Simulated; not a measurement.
**Single-point calculation of CaPtC₄N₄**

- system: CaPtC₄N₄ (10 atoms in the cell)
- method: DFT, PBE, plane waves, PAW, spin-polarised

The structure was made by a generator, so it may or may not be a known phase. Figures and captions count atoms from 1; the log counts them from 0 in places.

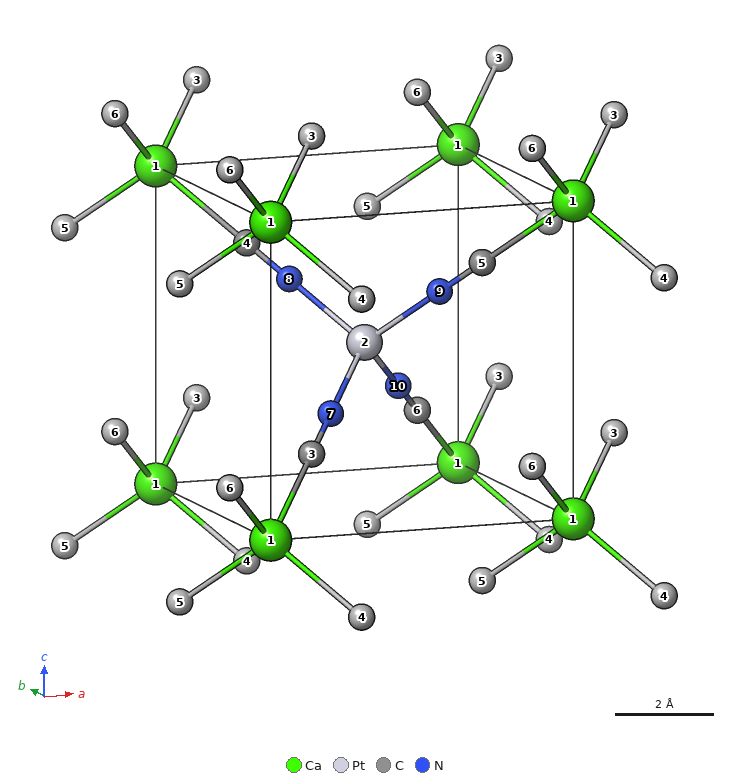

Figure 1. The structure as given in the input (ball-and-stick view of the cell of the calculation, seen slightly off an axis; neighbours outside the cell are drawn fainter; atoms are numbered from 1 in the order of the input). An atom can appear more than once, as a periodic image.

Input:
```yaml
crystal:
  lattice:
    - [6.6191547509, 0.0, 0.0]
    - [0.0, 6.6191547509, 0.0]
    - [0.0, 0.0, 6.6191547509]
  atoms:
    - { symbol: Ca, position: [0.0, 0.0, 0.0] }
    - { symbol: Pt, position: [0.5, 0.5, 0.5], spin: 1.02 }
    - { symbol: C, position: [0.2178824395, 0.2178824395, 0.2178824395] }
    - { symbol: C, position: [0.2178824395, 0.7821175605, 0.7821175605] }
    - { symbol: C, position: [0.7821175605, 0.2178824395, 0.7821175605] }
    - { symbol: C, position: [0.7821175605, 0.7821175605, 0.2178824395] }
    - { symbol: "N", position: [0.3201096752, 0.3201096752, 0.3201096752] }
    - { symbol: "N", position: [0.3201096752, 0.6798903248, 0.6798903248] }
    - { symbol: "N", position: [0.6798903248, 0.3201096752, 0.6798903248] }
    - { symbol: "N", position: [0.6798903248, 0.6798903248, 0.3201096752] }
kpoints:
  mp_grid: { grid: [6, 6, 6] }
hamiltonian:
  xc: pbe
scf:
  occupations: { method: gaussian, width: 0.1 }
output:
  forces: true
  eigenvalues: true
  stress: true
magnetization:
  spin_polarized: true
accuracy: medium
```

Machine: 1 thread of Intel Xeon @ 2.50GHz (Skylake/Cascade Lake), 16 GiB of memory available, shared host.

Launch command:
```bash
dft run input.yaml --threads 1 --pin off --max-ram 2560MiB --backend cpu --events-out ev --progress --plain --runs-dir out
```

The program's output:
```
Engine: dft, x86_64-unknown-linux-gnu
Pseudopotentials: kind: paw
Pseudopotential: Ca, paw, valence charge 10, recommended cutoff 420 eV (normal), Ca.paw
Pseudopotential: Pt, paw, valence charge 18, recommended cutoff 420 eV (normal), Pt.paw
Pseudopotential: C, paw, valence charge 4, recommended cutoff 420 eV (normal), C.paw
Pseudopotential: N, paw, valence charge 5, recommended cutoff 420 eV (normal), N.paw
Functional definition: PBE
  parameter kappa = 0.804
  parameter beta = 0.06672455060314922
  exchange = pbe_x(kappa = kappa, mu = beta*pi^2/3)
  correlation = pbe_c(beta = beta)
Crystal: 10 atoms, lattice volume = 290.006 Å³
Basis set: ecut = 420 eV, 5695 PW (Γ), exchange–correlation on 90×90×90 points (8 copies of the dense FFT grid, shifted against one another)
Bands: 43, of which v1, the nominal top of the filled ones, is band 32 counted from 1 (31 counted from 0)
Symmetry: 24 space group operations
Space group: P-43m (ITA 215), of the structure as read, at distance tolerance 6.6e-5 Å
Magnetic group: BNS 215.70 (UNI 1572), of the structure as read, at distance tolerance 6.6e-5 Å
k-points: 20 of 216 (time reversal used)
Non-local potential: Ca, projectors of the file, l = 0: 3, l = 1: 2, l = 2: 2
Non-local potential: Pt, projectors of the file, l = 0: 3, l = 1: 2, l = 2: 2, l = 3: 1
Non-local potential: C, projectors of the file, l = 0: 2, l = 1: 2, l = 2: 1
Non-local potential: N, projectors of the file, l = 0: 2, l = 1: 2, l = 2: 1
PAW form: soft (Blöchl's): semilocal exchange-correlation on the pseudo side does not see the compensation charge
PAW one-centre angular grid: Ca, 110 points (default); XC on 64 Gauss nodes
PAW one-centre angular grid: Pt, 590 points (default); XC on 64 Gauss nodes
PAW one-centre angular grid: C, 110 points (default); XC on 64 Gauss nodes
PAW one-centre angular grid: N, 110 points (default); XC on 64 Gauss nodes
Initial density: superposition of atomic densities (chi_scale 0.1, normalization cell, long waves kept (reshape's long-wave potential 0.30 eV rms))
Starting moments: Σ|m| = 1.02 μB on 1 of 10 sites
Initial wavefunctions: pseudopotential atomic-orbital guess
Functional: x = pbe(κ = 0.804, μ = 0.2195149727645171), c = pbe(β = 0.06672455060314922)
SCF iter   1: F=—  HF=-16876.448876 eV  |F-HF|=—  |Δ(HF+E_count)|=         —  Δρ=6.09e-2 (↑5.71e-2 ↓6.09e-2)  dr2=1.05e2  dr2_m=1.10e-1  M=1.776 μB ∫|m|=2.008 μB  β_m=0.30  ethr=3.10e-3  ⟨swp⟩=11.9  Hψ=10281  notcnv=0  defer=5
Mixer restart at iter 1: flushing history
preconditioner: auto → none  [metal: Δε(μ)=0.036 eV  Ē_g=6.854 eV  σ=0.100 eV  W_gap=0.20  n_scr=32 (ndim 8)  ℏωp=13.8 eV  f_vac=0.296  D(μ)=8.42/eV (n_scr^D=56)  sad-step TF]
SCF iter   2: F=—  HF=-16878.686387 eV  |F-HF|=—  |Δ(HF+E_count)|=    2.24e0  Δρ=3.04e-2 (↑2.74e-2 ↓3.04e-2)  dr2=1.56e1  dr2_m=2.51e-1  M=2.000 μB ∫|m|=2.046 μB  β_m=0.37  ethr=3.10e-3  ⟨swp⟩=3.2  Hψ=3957  notcnv=1  defer=137
SCF iter   3: F=—  HF=-16874.984478 eV  |F-HF|=—  |Δ(HF+E_count)|=    3.70e0  Δρ=1.30e-2 (↑1.15e-2 ↓1.30e-2)  dr2=2.94e0  dr2_m=4.44e-2  M=2.000 μB ∫|m|=2.002 μB  β_m=0.45  ethr=3.10e-3  ⟨swp⟩=2.9  Hψ=3336  notcnv=0  defer=200
SCF iter   4: F=—  HF=-16874.153100 eV  |F-HF|=—  |Δ(HF+E_count)|=   8.31e-1  Δρ=4.75e-3 (↑3.98e-3 ↓4.75e-3)  dr2=3.09e-1  dr2_m=4.63e-3  M=2.000 μB ∫|m|=2.001 μB  β_m=0.48  ethr=3.10e-3  ⟨swp⟩=3.1  Hψ=3321  notcnv=0  defer=200
SCF iter   5: F=—  HF=-16874.192709 eV  |F-HF|=—  |Δ(HF+E_count)|=   3.96e-2  Δρ=3.94e-3 (↑3.94e-3 ↓3.68e-3)  dr2=2.12e-1  dr2_m=2.33e-3  M=2.000 μB ∫|m|=2.001 μB  β_m=0.41  ethr=4.83e-4  ⟨swp⟩=3.1  Hψ=3249  notcnv=0  defer=196
SCF iter   6: F=—  HF=-16874.191753 eV  |F-HF|=—  |Δ(HF+E_count)|=   9.56e-4  Δρ=1.97e-3 (↑1.62e-3 ↓1.97e-3)  dr2=6.07e-2  dr2_m=1.41e-3  M=2.000 μB ∫|m|=2.001 μB  β_m=0.61  ethr=3.31e-4  ⟨swp⟩=1.4  Hψ=1927  notcnv=0  defer=181
SCF iter   7: F=—  HF=-16874.210915 eV  |F-HF|=—  |Δ(HF+E_count)|=   1.92e-2  Δρ=6.65e-4 (↑6.63e-4 ↓6.65e-4)  dr2=1.37e-2  dr2_m=1.42e-4  M=2.000 μB ∫|m|=2.001 μB  β_m=0.67  ethr=9.48e-5  ⟨swp⟩=2.6  Hψ=2341  notcnv=0  defer=181
SCF iter   8: F=—  HF=-16874.210866 eV  |F-HF|=—  |Δ(HF+E_count)|=   4.87e-5  Δρ=4.00e-4 (↑4.00e-4 ↓3.33e-4)  dr2=3.69e-3  dr2_m=5.19e-5  M=2.000 μB ∫|m|=2.001 μB  β_m=0.83  ethr=2.15e-5  ⟨swp⟩=2.3  Hψ=2228  notcnv=0  defer=181
SCF iter   9: F=—  HF=-16874.210738 eV  |F-HF|=—  |Δ(HF+E_count)|=   1.29e-4  Δρ=1.23e-4 (↑1.23e-4 ↓6.97e-5)  dr2=2.41e-4  dr2_m=6.45e-6  M=2.000 μB ∫|m|=2.001 μB  β_m=0.84  ethr=5.77e-6  ⟨swp⟩=2.3  Hψ=2600  notcnv=0  defer=181
SCF iter  10: F=—  HF=-16874.210734 eV  |F-HF|=—  |Δ(HF+E_count)|=   3.91e-6  Δρ=1.91e-5 (↑1.91e-5 ↓1.66e-5)  dr2=3.51e-6  dr2_m=1.99e-7  M=2.000 μB ∫|m|=2.001 μB  β_m=0.92  ethr=3.76e-7  ⟨swp⟩=2.0  Hψ=2858  notcnv=0  defer=181
SCF iter  11: F=—  HF=-16874.210743 eV  |F-HF|=—  |Δ(HF+E_count)|=   9.45e-6  Δρ=4.90e-6 (↑4.90e-6 ↓4.31e-6)  dr2=1.56e-7  dr2_m=1.73e-8  M=2.000 μB ∫|m|=2.001 μB  β_m=0.88  ethr=5.48e-9  ⟨swp⟩=2.3  Hψ=3012  notcnv=0  defer=181
SCF iter  12: F=—  HF=-16874.210743 eV  |F-HF|=—  |Δ(HF+E_count)|=   3.49e-8  Δρ=2.26e-6 (↑2.26e-6 ↓1.61e-6)  dr2=2.53e-8  dr2_m=6.38e-9  M=2.000 μB ∫|m|=2.001 μB  β_m=0.88  ethr=1.56e-10  ⟨swp⟩=14.8  Hψ=11191  notcnv=0
SCF iter  13: F=-16874.210743 eV  HF=-16874.210743 eV  |F-HF|=8.65e-9  |Δ(HF+E_count)|=   3.06e-9  Δρ=9.73e-7 (↑9.73e-7 ↓8.49e-7)  dr2=1.02e-8  dr2_m=7.98e-10  M=2.000 μB ∫|m|=2.001 μB  ethr=3.95e-11  ⟨swp⟩=3.1  Hψ=4173  notcnv=0
SCF 1 converged in 13 iterations: F = -16874.210743 eV  dr2 = 1.02e-8
  greatest PAW one-centre occupation: 1.000 electrons in one spin orbital (limit 2), on the Pt atom at site 1 (counted from 0), in its partial waves of l = 0
```

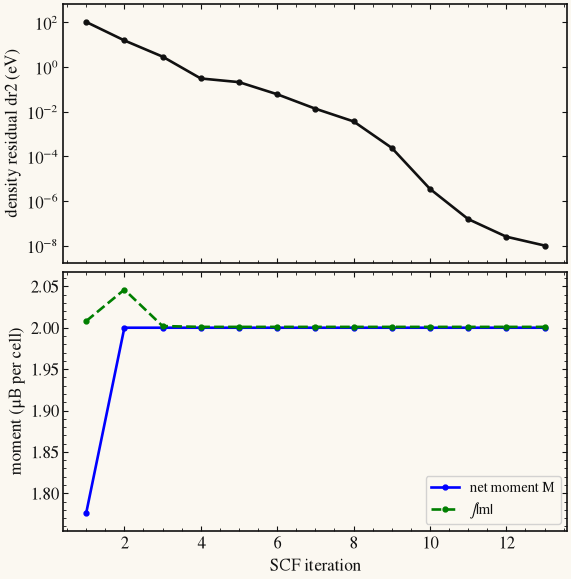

Figure 2. Convergence of the self-consistent field: density residual dr2 and magnetic moment against the SCF iteration. The residual falls at every step. The net moment goes from 1.8 to 2.0 μB per cell.

```
SCF converged after 13 iterations
Magnetization: 2.0000 μB (33.0000 up, 31.0000 down)
Absolute magnetization: 2.0010 μB (∫|ρ↑−ρ↓|, with the PAW one-centre terms)
Spin contamination: 0.0040 ħ² per cell (⟨S²⟩ above its minimum at these occupations)
Per-site moments (μB) at R_I (Å): [(0.00397125436315685, 1.0304082900378402), (0.9372770828868304, 0.8507362153502951), (0.020107125068221997, 0.48345241302905567), (0.020107125068222008, 0.483452413029056), (0.020107125068221984, 0.483452413029056), (0.020107125068221987, 0.483452413029056), (0.03584104027982631, 0.48345241302905567), (0.035841040279826326, 0.483452413029056), (0.03584104027982629, 0.483452413029056), (0.035841040279826424, 0.483452413029056)]
Free energy (F): -16874.210743 eV
Harris-Foulkes:  -16874.210743 eV  (|F-HF|=8.65e-9)
Internal energy: -16874.136288 eV  (E = F + TS)
E sigma→0 (E₀):  -16874.173516 eV
Entropy (-TS):   -0.074456 eV (-7.446 meV/atom)
Fermi energy:    -0.136490 eV
--- Per-component energies (eV) ---
  E_band       = -1030.165372
  E_kinetic    = 1759.682367
  E_local      = -8020.010935  (includes V_loc(G=0)·N_el)
  E_nonlocal   = 567.327869
  E_hartree    = 3054.737569
  E_xc         = -813.632685
  E_vxc        = -992.142282  (∫ρ·V_xc dr)
  E_paw        = -11217.747371  (= ΣΔE_a)
  E_vpaw       = -454.495095  (= ΣTr[D̂ρ^β])
  E_aug_tail   = 0.000649  (compensation charges beyond the density's cutoff)
  E_ewald      = -2204.493752
  E_smearing   = -0.074456  (= −TS)
  E_closure    = -0.000000  (closes the sum)
  Σ components = -16874.210743   (vs F -16874.210743, Δ=0.00e0)
--- Forces (eV/Å), atoms counted from 1 ---
  atom   1  Ca     0.00000000     0.00000000     0.00000000
  atom   2  Pt    -0.00000000    -0.00000000     0.00000000
  atom   3  C      0.00418353     0.00418353     0.00418353
  atom   4  C      0.00418353    -0.00418353    -0.00418353
  atom   5  C     -0.00418353     0.00418353    -0.00418353
  atom   6  C     -0.00418353    -0.00418353     0.00418353
  atom   7  N      0.00031627     0.00031627     0.00031627
  atom   8  N      0.00031627    -0.00031627    -0.00031627
  atom   9  N     -0.00031627     0.00031627    -0.00031627
  atom  10  N     -0.00031627    -0.00031627     0.00031627
  max |Σ_I F_I| component: 6.01e-17 eV/Å
--- Stress (GPa, compression-positive) ---
        0.001367      -0.000000      -0.000000
       -0.000000       0.001367       0.000000
       -0.000000       0.000000       0.001367
  P = ⅓ Tr σ = 0.0014 GPa (0.014 kbar)
--- Band table (eV; the first three rows and the last of 40) ---
  k-point 0 ↑: bands = ["-99.0731", "-53.3682", "-53.3682", "-53.3682", "-40.2356", "-21.2568", "-21.2568", "-21.2568", "-17.6984", "-17.6157", "-17.6157", "-17.6157", "-8.4993", "-7.9435", "-7.9435", "-7.9435", "-4.7756", "-4.7756", "-4.1094", "-4.1094", "-4.1094", "-4.0936", "-3.6178", "-3.6178", "-3.6178", "-3.4420", "-3.4420", "-3.4420", "-2.0930", "-2.0930", "-0.9260", "-0.9260", "-0.9260", "3.3195", "3.3195", "3.4062", "3.4062", "3.4062", "4.5769", "4.8524", "4.8524", "4.8524", "5.8450"]
  k-point 1 ↑: bands = ["-99.0731", "-53.3682", "-53.3682", "-53.3682", "-40.2356", "-21.2568", "-21.2568", "-21.2568", "-17.6964", "-17.6176", "-17.6157", "-17.6157", "-8.4950", "-7.9500", "-7.9432", "-7.9432", "-4.7666", "-4.7604", "-4.1675", "-4.1169", "-4.1169", "-4.0395", "-3.6421", "-3.6147", "-3.6147", "-3.4584", "-3.4403", "-3.4403", "-2.0786", "-2.0703", "-0.9341", "-0.9187", "-0.9187", "3.2654", "3.3033", "3.4033", "3.4335", "3.4335", "4.7034", "4.8213", "4.8213", "4.9256", "5.8188"]
  k-point 2 ↑: bands = ["-99.0731", "-53.3682", "-53.3682", "-53.3682", "-40.2356", "-21.2568", "-21.2568", "-21.2568", "-17.6922", "-17.6218", "-17.6157", "-17.6157", "-8.4861", "-7.9636", "-7.9427", "-7.9427", "-4.7480", "-4.7270", "-4.2240", "-4.1315", "-4.1315", "-3.9952", "-3.6904", "-3.6094", "-3.6094", "-3.4894", "-3.4371", "-3.4371", "-2.0510", "-2.0263", "-0.9504", "-0.9042", "-0.9042", "3.1670", "3.2852", "3.3929", "3.4933", "3.4933", "4.7510", "4.7510", "4.9950", "5.0659", "5.7554"]
  k-point 19 ↓: bands = ["-98.4030", "-52.5466", "-52.5466", "-52.5466", "-40.2315", "-21.2522", "-21.2522", "-21.2522", "-17.5643", "-17.4995", "-17.4995", "-17.4995", "-8.2621", "-7.5931", "-7.5931", "-7.5931", "-4.4221", "-4.4221", "-4.1080", "-4.1080", "-4.1080", "-3.8538", "-3.4648", "-3.4648", "-3.4648", "-3.3673", "-3.3673", "-3.3673", "-1.6433", "-1.6433", "-0.1012", "-0.1012", "-0.1012", "3.5346", "3.5346", "3.5346", "3.5702", "3.5702", "4.9473", "4.9473", "4.9473", "5.4644", "6.2455"]
```

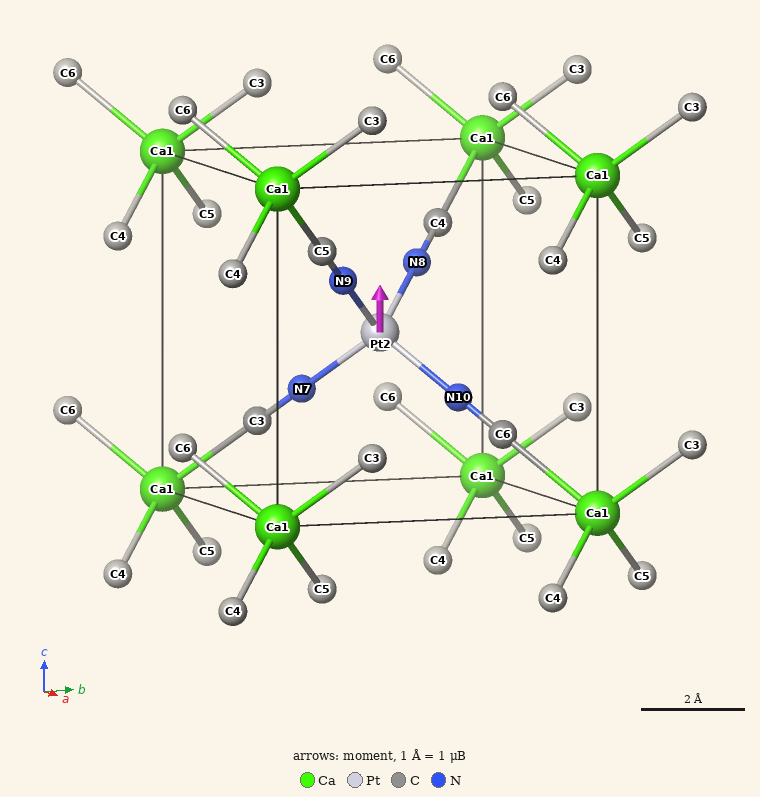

Figure 3. Magnetic moments of the sites as pink arrows (ball-and-stick view of the cell of the calculation, seen slightly off an axis; neighbours outside the cell are drawn fainter; atoms are numbered from 1 in the order of the input); small moments hardly show. The run is collinear, so the axis drawn is arbitrary. Site moments: Pt2 (0.94 μB). They are counted near the atoms and needn't add up to the moment of the cell.

Summary:

```tsv
quantity	value
outcome	converged
space group (tolerance 0.01 Å)	P-43m (215)
electrons treated	64
free energy	−16874.2107 eV
Fermi energy	−0.136 eV
gap on the k-point mesh	none (metallic)
net moment of the cell	2.00 μB
integrated absolute moment	2.00 μB
pressure	0.00 GPa
largest force (length of the vector)	0.007 eV/Å
wall time	58 s
peak memory	0.76 GiB
```

Notes:

Settings chosen away from the usual ones: accuracy set to medium; basis.ecutwfc removed. Spin–orbit coupling is left out, which matters for Pt.
